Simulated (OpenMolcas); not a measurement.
## Run report: CHF2, single-point calculation (part 2 of 2)

CHF2, multiplicity 2; HF/STO-3G, UHF (OpenMolcas 26.06). A bond length was changed on purpose from its optimised value.

Geometry of the input (Å):
```
F  -2.4550  0.4658  -0.5278
C  0.0386  0.0634  0.2444
F  0.4331  -1.1668  -0.0296
H  0.7365  0.8387  -0.0731
```

## Output, continued
```
Iter     Tot. SCF        One-elec.       Two-elec.     Energy      Max Dij or  Max Fij      DNorm      TNorm      AccCon     Time
         Energy          Energy          Energy        Change      Delta Norm                                                in Sec.
   1  -233.272597215  -434.027114960   148.794667799   0.00E+00    3.76E-01*   1.66E-01*    7.35E+00   4.77E+01   None         0.
   2  -231.551181734  -428.577382742   145.066351062   1.72E+00*   4.37E-01*   4.59E-02*    4.32E+00   4.75E+01   EDIIS        0.
   3  -233.608626383  -432.065695254   146.497218926  -2.06E+00*   8.68E-01*   1.55E-01*    1.93E+00   4.74E+01   EDIIS        0.
   4  -233.777982463  -431.682950700   145.945118291  -1.69E-01*   3.55E-01*   1.04E-01*    1.53E+00   4.75E+01   EDIIS        0.
   5  -233.850065772  -431.533814320   145.723898602  -7.21E-02*   1.65E-01*   5.47E-02*    8.16E-01   4.74E+01   EDIIS        0.
   6  -233.863220282  -431.498746141   145.675675913  -1.32E-02*   7.32E-02*   2.06E-02*    3.48E-01   4.74E+01   EDIIS        0.
   7  -233.866383093  -431.496035411   145.669802373  -3.16E-03*   7.17E-02*   7.65E-03*    1.62E-01   4.74E+01   c2DIIS       0.
   8  -233.867137400  -431.494781408   145.667794063  -7.54E-04*   7.74E-02*   1.90E-02*    1.42E-01   4.74E+01   QNRc2DIIS    0.
   9  -233.868842640  -431.493800535   145.665107949  -1.71E-03*   1.01E+00*   1.77E-02*    1.14E-01   4.74E+01   QNRc2DIIS    0.
  10  -233.865599905  -431.574281026   145.748831175   3.24E-03*   6.64E-01*   2.61E-02*    1.44E+00   4.75E+01   QNRc2DIIS    0.
  11  -233.874459919  -431.503671482   145.669361617  -8.86E-03*   1.02E-01*   7.66E-03*    9.74E-01   4.75E+01   QNRc2DIIS    0.
  12  -233.875319627  -431.513503117   145.678333544  -8.60E-04*   2.37E-02*   4.86E-03*    1.50E-01   4.75E+01   QNRc2DIIS    0.
  13  -233.875460514  -431.516710217   145.681399757  -1.41E-04*   6.51E-03*   4.01E-03*    3.59E-02   4.75E+01   QNRc2DIIS    0.
  14  -233.875492226  -431.517778661   145.682436489  -3.17E-05*   6.51E-02*   3.71E-03*    1.04E-02   4.75E+01   QNRc2DIIS    0.
  15  -233.875691777  -431.527018543   145.691476821  -2.00E-04*   1.61E-02*   8.89E-04*    9.99E-02   4.75E+01   QNRc2DIIS    0.
  16  -233.875702611  -431.529392716   145.693840159  -1.08E-05*   2.73E-03*   1.68E-04*    2.55E-02   4.75E+01   QNRc2DIIS    0.
  17  -233.875703075  -431.529852044   145.694299024  -4.63E-07*   1.96E-03*   1.63E-04*    4.25E-03   4.75E+01   QNRc2DIIS    0.
  18  -233.875703403  -431.529926422   145.694373074  -3.28E-07*   1.65E-03*   1.56E-04*    2.74E-03   4.75E+01   QNRc2DIIS    0.
  19  -233.875703582  -431.529945664   145.694392137  -1.79E-07*   2.22E-03*   1.53E-04*    2.19E-03   4.75E+01   QNRc2DIIS    0.
  20  -233.875703696  -431.529961241   145.694407599  -1.15E-07*   1.36E-03*   1.54E-04*    2.91E-03   4.75E+01   QNRc2DIIS    0.
  21  -233.875703864  -431.529937896   145.694384087  -1.67E-07*   2.68E-02*   1.68E-04*    1.73E-03   4.75E+01   QNRc2DIIS    0.
  22  -233.875706848  -431.529716865   145.694160072  -2.98E-06*   6.18E-02*   2.23E-04*    3.35E-02   4.75E+01   QNRc2DIIS    0.
  23  -233.875711541  -431.530720021   145.695158534  -4.69E-06*   3.19E-03*   9.40E-05*    7.62E-02   4.75E+01   QNRc2DIIS    0.
  24  -233.875711666  -431.530636750   145.695075138  -1.25E-07*   1.74E-03*   6.23E-05*    3.97E-03   4.75E+01   QNRc2DIIS    0.
  25  -233.875711741  -431.530654240   145.695092553  -7.55E-08*   9.39E-05*   1.24E-05*    2.39E-03   4.75E+01   QNRc2DIIS    0.
  26  -233.875711743  -431.530625567   145.695063878  -1.11E-09*   3.98E-05*   5.43E-06*    1.44E-04   4.75E+01   QNRc2DIIS    0.
  27  -233.875711743  -431.530656549   145.695094861   8.14E-11*   8.97E-05*   6.05E-06*    5.82E-05   4.75E+01   QNRc2DIIS    0.
  28  -233.875711743  -431.530626548   145.695064860  -3.69E-10*   1.59E-05*   2.15E-06*    1.38E-04   4.75E+01   QNRc2DIIS    0.
  29  -233.875711743  -431.530630916   145.695069227  -2.77E-11    2.73E-06    2.13E-06*    2.52E-05   4.75E+01   QNRc2DIIS    0.
  30  -233.875711743  -431.530630972   145.695069283  -5.97E-12    3.41E-06    2.13E-06*    3.92E-06   4.75E+01   QNRc2DIIS    0.
  31  -233.875711743  -431.530630973   145.695069285  -7.22E-12    1.06E-06    2.12E-06*    4.84E-06   4.75E+01   QNRc2DIIS    0.
  32  -233.875711743  -431.530631241   145.695069553   5.12E-13*   1.36E-06    2.12E-06*    1.99E-06   4.75E+01   QNRc2DIIS    0.
  33  -233.875711743  -431.530630797   145.695069108  -2.84E-13    4.10E-06    2.12E-06*    2.04E-06   4.75E+01   QNRc2DIIS    0.
  34  -233.875711743  -431.530631287   145.695069599  -8.87E-12    1.88E-06    2.12E-06*    5.94E-06   4.75E+01   QNRc2DIIS    0.
  35  -233.875711743  -431.530631279   145.695069590  -4.09E-12    1.74E-06    2.11E-06*    2.55E-06   4.75E+01   QNRc2DIIS    0.
  36  -233.875711743  -431.530631270   145.695069581  -4.09E-12    1.45E-06    2.11E-06*    2.35E-06   4.75E+01   QNRc2DIIS    0.
  37  -233.875711743  -431.530631266   145.695069577  -3.18E-12    1.79E-06    2.11E-06*    1.94E-06   4.75E+01   QNRc2DIIS    0.
  38  -233.875711743  -431.530631269   145.695069580  -3.98E-12    2.54E-06    2.11E-06*    2.42E-06   4.75E+01   QNRc2DIIS    0.
  39  -233.875711743  -431.530631426   145.695069738  -4.55E-12    1.97E-06    2.10E-06*    3.55E-06   4.75E+01   QNRc2DIIS    0.
  40  -233.875711743  -431.530631351   145.695069662  -4.21E-12    1.76E-06    2.10E-06*    2.68E-06   4.75E+01   QNRc2DIIS    0.
  41  -233.875711743  -431.530631338   145.695069650  -3.98E-12    1.78E-06    2.10E-06*    2.36E-06   4.75E+01   QNRc2DIIS    0.
  42  -233.875711743  -431.530631366   145.695069677  -3.92E-12    1.84E-06    2.09E-06*    2.39E-06   4.75E+01   QNRc2DIIS    0.
  43  -233.875711743  -431.530631347   145.695069658  -4.15E-12    1.87E-06    2.09E-06*    2.45E-06   4.75E+01   QNRc2DIIS    0.
  44  -233.875711743  -431.530631291   145.695069603  -4.09E-12    1.79E-06    2.09E-06*    2.50E-06   4.75E+01   QNRc2DIIS    0.
  45  -233.875711743  -431.530631308   145.695069619  -3.87E-12    1.80E-06    2.09E-06*    2.40E-06   4.75E+01   QNRc2DIIS    0.
  46  -233.875711743  -431.530631288   145.695069599  -4.15E-12    1.79E-06    2.08E-06*    2.40E-06   4.75E+01   QNRc2DIIS    0.
  47  -233.875711743  -431.530631264   145.695069575  -3.92E-12    1.83E-06    2.08E-06*    2.40E-06   4.75E+01   QNRc2DIIS    0.
  48  -233.875711743  -431.530631251   145.695069562  -4.04E-12    1.79E-06    2.08E-06*    2.37E-06   4.75E+01   QNRc2DIIS    0.
  49  -233.875711743  -431.530631237   145.695069548  -3.92E-12    1.78E-06    2.07E-06*    2.37E-06   4.75E+01   QNRc2DIIS    0.
  50  -233.875711743  -431.530631228   145.695069539  -3.92E-12    1.78E-06    2.07E-06*    2.36E-06   4.75E+01   QNRc2DIIS    0.
  51  -233.875711743  -431.530631213   145.695069524  -3.98E-12    1.85E-06    2.07E-06*    2.38E-06   4.75E+01   QNRc2DIIS    0.
  52  -233.875711743  -431.530631204   145.695069515  -3.87E-12    2.30E-06    2.07E-06*    2.34E-06   4.75E+01   QNRc2DIIS    0.
  53  -233.875711743  -431.530631163   145.695069475  -3.92E-12    1.79E-06    2.06E-06*    2.69E-06   4.75E+01   QNRc2DIIS    0.
  54  -233.875711743  -431.530631135   145.695069446  -3.98E-12    1.80E-06    2.06E-06*    2.42E-06   4.75E+01   QNRc2DIIS    0.
  55  -233.875711743  -431.530631118   145.695069429  -3.98E-12    2.06E-06    2.06E-06*    2.32E-06   4.75E+01   QNRc2DIIS    0.
  56  -233.875711743  -431.530631740   145.695070052  -4.09E-12    1.82E-06    2.06E-06*    3.05E-06   4.75E+01   QNRc2DIIS    0.
  57  -233.875711743  -431.530631674   145.695069986  -3.92E-12    1.73E-06    2.05E-06*    2.33E-06   4.75E+01   QNRc2DIIS    0.
  58  -233.875711743  -431.530631742   145.695070053  -3.87E-12    1.75E-06    2.05E-06*    2.32E-06   4.75E+01   QNRc2DIIS    0.
  59  -233.875711743  -431.530631713   145.695070024  -3.81E-12    1.75E-06    2.05E-06*    2.34E-06   4.75E+01   QNRc2DIIS    0.
  60  -233.875711743  -431.530631686   145.695069997  -3.69E-12    1.75E-06    2.05E-06*    2.34E-06   4.75E+01   QNRc2DIIS    0.
  61  -233.875711743  -431.530631663   145.695069974  -3.98E-12    1.74E-06    2.04E-06*    2.35E-06   4.75E+01   QNRc2DIIS    0.
  62  -233.875711743  -431.530631667   145.695069978  -3.81E-12    1.73E-06    2.04E-06*    2.31E-06   4.75E+01   QNRc2DIIS    0.
  63  -233.875711743  -431.530631669   145.695069980  -3.75E-12    1.74E-06    2.04E-06*    2.31E-06   4.75E+01   QNRc2DIIS    0.
  64  -233.875711743  -431.530631675   145.695069986  -3.69E-12    1.73E-06    2.03E-06*    2.32E-06   4.75E+01   QNRc2DIIS    0.
  65  -233.875711743  -431.530631678   145.695069990  -3.92E-12    1.73E-06    2.03E-06*    2.31E-06   4.75E+01   QNRc2DIIS    0.
  66  -233.875711743  -431.530631681   145.695069992  -3.81E-12    1.73E-06    2.03E-06*    2.31E-06   4.75E+01   QNRc2DIIS    0.
  67  -233.875711743  -431.530631681   145.695069992  -3.58E-12    1.73E-06    2.03E-06*    2.30E-06   4.75E+01   QNRc2DIIS    0.
  68  -233.875711743  -431.530631682   145.695069993  -3.81E-12    1.72E-06    2.02E-06*    2.30E-06   4.75E+01   QNRc2DIIS    0.
  69  -233.875711743  -431.530631682   145.695069993  -3.81E-12    1.72E-06    2.02E-06*    2.30E-06   4.75E+01   QNRc2DIIS    0.
  70  -233.875711743  -431.530631682   145.695069993  -3.64E-12    1.72E-06    2.02E-06*    2.29E-06   4.75E+01   QNRc2DIIS    0.
  71  -233.875711743  -431.530631682   145.695069993  -3.75E-12    1.72E-06    2.02E-06*    2.29E-06   4.75E+01   QNRc2DIIS    0.
  72  -233.875711743  -431.530631682   145.695069993  -3.64E-12    1.71E-06    2.01E-06*    2.29E-06   4.75E+01   QNRc2DIIS    0.
  73  -233.875711743  -431.530631682   145.695069993  -3.64E-12    1.71E-06    2.01E-06*    2.28E-06   4.75E+01   QNRc2DIIS    0.
  74  -233.875711743  -431.530631682   145.695069993  -3.75E-12    1.71E-06    2.01E-06*    2.28E-06   4.75E+01   QNRc2DIIS    0.
  75  -233.875711743  -431.530631681   145.695069992  -3.64E-12    1.71E-06    2.00E-06*    2.28E-06   4.75E+01   QNRc2DIIS    0.
  76  -233.875711743  -431.530631680   145.695069991  -3.64E-12    1.71E-06    2.00E-06*    2.27E-06   4.75E+01   QNRc2DIIS    0.
  77  -233.875711743  -431.530631679   145.695069991  -3.64E-12    1.70E-06    2.00E-06*    2.27E-06   4.75E+01   QNRc2DIIS    0.
  78  -233.875711743  -431.530631678   145.695069990  -3.64E-12    1.70E-06    2.00E-06*    2.27E-06   4.75E+01   QNRc2DIIS    0.
  79  -233.875711743  -431.530631677   145.695069988  -3.64E-12    1.70E-06    1.99E-06*    2.26E-06   4.75E+01   QNRc2DIIS    0.
  80  -233.875711743  -431.530631676   145.695069987  -3.75E-12    1.70E-06    1.99E-06*    2.26E-06   4.75E+01   QNRc2DIIS    0.
  81  -233.875711743  -431.530631675   145.695069986  -3.52E-12    1.69E-06    1.99E-06*    2.26E-06   4.75E+01   QNRc2DIIS    0.
  82  -233.875711743  -431.530631674   145.695069985  -3.64E-12    1.26E-03*   1.99E-06*    2.25E-06   4.75E+01   QNRc2DIIS    0.
  83  -233.875711744  -431.530629427   145.695067736  -1.34E-09*   2.57E-07    3.74E-08     1.68E-03   4.75E+01   QNRc2DIIS    0.
  84  -233.875711744  -431.530629448   145.695067758   0.00E+00    6.59E-08    3.72E-08     3.44E-07   4.75E+01   QNRc2DIIS    0.

       Convergence after  84 Iterations
--

 *****************************************************************************************************************************
 *                                             SCF/KS-DFT Program, Final results                                             *
 *                                                       Final Results                                                       *
 *****************************************************************************************************************************

::    Total SCF energy                               -233.8757117445
      One-electron energy                            -431.5306294480
      Two-electron energy                             145.6950677578
      Nuclear repulsion energy                         51.9598499458
      Kinetic energy (interpolated)                   231.8330590781
      Virial theorem                                    1.0088108774
      Total spin, S(S+1)                                1.3915026914
      Total spin, S                                     0.7812114156
      Max non-diagonal density matrix element           0.0000000414
      Max non-diagonal Fock matrix element              0.0000000206

      All orbitals with orbital energies smaller than  E(LUMO)+0.5 are printed

++    Molecular orbitals:
      -------------------

      Title: UHF orbitals (alpha)

      Molecular orbitals for symmetry species 1: a

          Orbital            1         2         3         4         5         6         7         8         9        10
          Energy          -26.0080  -25.9626  -11.0545   -1.5522   -1.5021   -0.8103   -0.6207   -0.6149   -0.5553   -0.5198
          Occ. No.          1.0000    1.0000    1.0000    1.0000    1.0000    1.0000    1.0000    1.0000    1.0000    1.0000

          Orbital           11        12        13        14        15        16
          Energy           -0.5091   -0.5089   -0.3245    0.2734    0.6503    0.7162
          Occ. No.          1.0000    1.0000    1.0000    0.0000    0.0000    0.0000

--

      All orbitals with orbital energies smaller than  E(LUMO)+0.5 are printed

++    Molecular orbitals:
      -------------------

      Title: UHF orbitals (beta)

      Molecular orbitals for symmetry species 1: a

          Orbital            1         2         3         4         5         6         7         8         9        10
          Energy          -26.0080  -25.9333  -11.0543   -1.5522   -1.3084   -0.8098   -0.6195   -0.5554   -0.5200   -0.4560
          Occ. No.          1.0000    1.0000    1.0000    1.0000    1.0000    1.0000    1.0000    1.0000    1.0000    1.0000

          Orbital           11        12        13        14        15        16
          Energy           -0.4557   -0.3250    0.2730    0.3820    0.6505    0.7166
          Occ. No.          1.0000    1.0000    0.0000    0.0000    0.0000    0.0000

--

++    Molecular charges:
      ------------------

      Mulliken charges per centre and basis function type
      ---------------------------------------------------

                            F1                      C2                      F3                      H4
                     alpha        beta       alpha        beta       alpha        beta       alpha        beta
      1s           1.9998      2.0000      1.7288      1.7273      1.9684      1.9683      0.4844      0.4847
      2px          0.9980      0.2512      0.2917      0.7559      0.9104      0.9717      0.0000      0.0000
      2pz          0.9999      0.7711      0.5840      0.1078      0.9543      0.8893      0.0000      0.0000
      2py          0.9999      0.9815      0.3533      0.3606      0.7270      0.7307      0.0000      0.0000
      Total        4.9976      4.0037      2.9579      2.9515      4.5601      4.5601      0.4844      0.4847
      Total              9.0013                  5.9094                  9.1201                  0.9691

      Charge           -0.0013                  0.0906                 -0.1201                  0.0309

      Total electronic charge=   25.000000

      Total            charge=   -0.000000
--

++    Molecular orbitals:
      -------------------

      Title: Natural orbitals

      Molecular orbitals for symmetry species 1: a

          Orbital            1         2         3         4         5         6         7         8         9        10
          Energy          -26.0080  -25.9479  -11.0544   -1.5520   -1.3631   -0.7661   -0.5924   -0.5113   -0.4828   -0.5894
          Occ. No.          2.0000    2.0000    2.0000    2.0000    2.0000    2.0000    2.0000    2.0000    2.0000    2.0000

          Orbital           11        12        13        14        15        16
          Energy           -0.5472   -0.2280   -0.1127    0.1498    0.6682    0.6981
          Occ. No.          1.9993    1.5999    1.0000    0.4001    0.0007    0.0000

--

++    Molecular properties:
      ---------------------

      Charge (e):
                      =   -0.0000
      Dipole Moment (debye):
      Origin of the operator (angstrom)=   -0.7295   -0.2296   -0.1516
                   X=  7.1040E-01               Y=  4.4454E-01               Z= -3.1385E-01           Total=  8.9487E-01
      Quadrupole Moment (debye*angstrom):
      Origin of the operator (angstrom)=   -0.7295   -0.2296   -0.1516
                  XX= -1.2250E+01              XY=  9.8372E-01              XZ=  6.8572E-01              YY= -1.4172E+01
                  YZ= -2.9058E-01              ZZ= -1.3315E+01
      In traceless form (debye*angstrom)
                  XX=  1.4932E+00              XY=  1.4756E+00              XZ=  1.0286E+00              YY= -1.3899E+00
                  YZ= -4.3587E-01              ZZ= -1.0332E-01
--

--- Stop Module: scf /rc=_RC_ALL_IS_WELL_ ---
--- Module scf spent 1 second ---

.##################.
.# Happy landing! #.
.##################.

    Timing: Wall=1.73 User=1.41 System=0.32
```

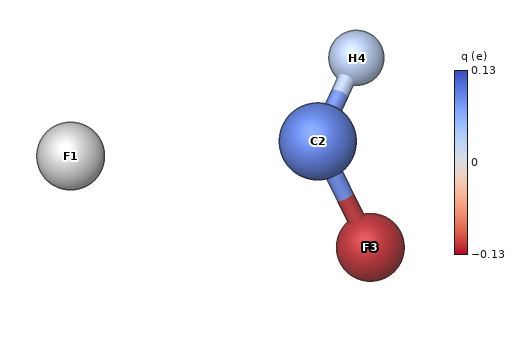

**Figure 1.** Mulliken charges, as the colour of each atom (ball-and-stick view, seen on its broad side; atoms are numbered from 1 in the order of the input). By element: F −0.12 to 0.00, C +0.09 and H +0.03 e.

## Results in brief

```tsv
quantity	value
outcome	converged
total energy	−233.875712 hartree
basis functions	16
⟨S²⟩	1.392
dipole moment	0.89 debye
hardware	1 thread of Intel Xeon (Granite Rapids), 64 GiB of memory available, shared host
wall time	1.9 s
peak memory	0.37 GiB
```

Also noted for this run: spin contamination; the Hartree-Fock reference is not the lowest state of its kind. ⟨S²⟩ is 1.39 against 0.75 for a pure state: the solution is spin-contaminated.
